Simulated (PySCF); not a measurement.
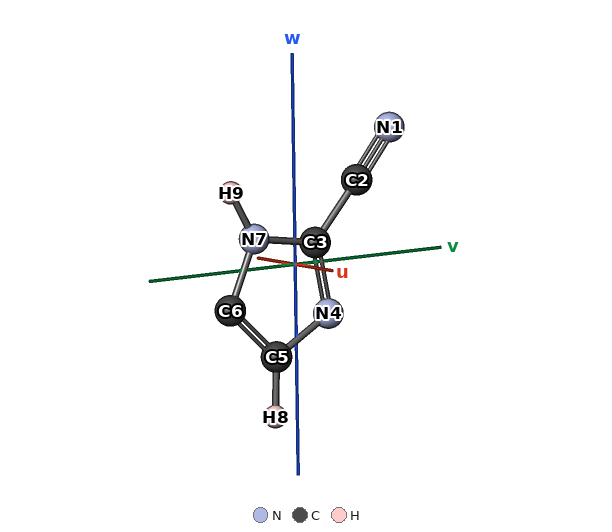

The lines u, v and w are the principal axes of the g tensor. The species is neutral and a spin doublet. The computed structure is the end point of a GFN2-xTB optimisation. No frequency run is at hand to confirm it as a minimum. Method: UKS B3LYP, pcH-1 on C H N, non-relativistic, mean-field spin-orbit, GIAO (PySCF 2.14.0).

Question: Along which axis does g lie farthest from the free-electron value?

Answer: Along w (in the molecular plane, at 34° to the long direction N1···C5): the shift is −889 ppm.

Give the principal values and shifts.

| axis | g | shift (ppm) |
| --- | --- | --- |
| u | 2.00246 | 143 |
| v | 2.00218 | −138 |
| w | 2.00143 | −889 |

Time and hardware: the PySCF run behind this (9 atoms in its input) needed 26 s on one thread of Arm Neoverse V1, with a peak memory of 0.68 GiB. The host was shared with other jobs, which can slow a run.
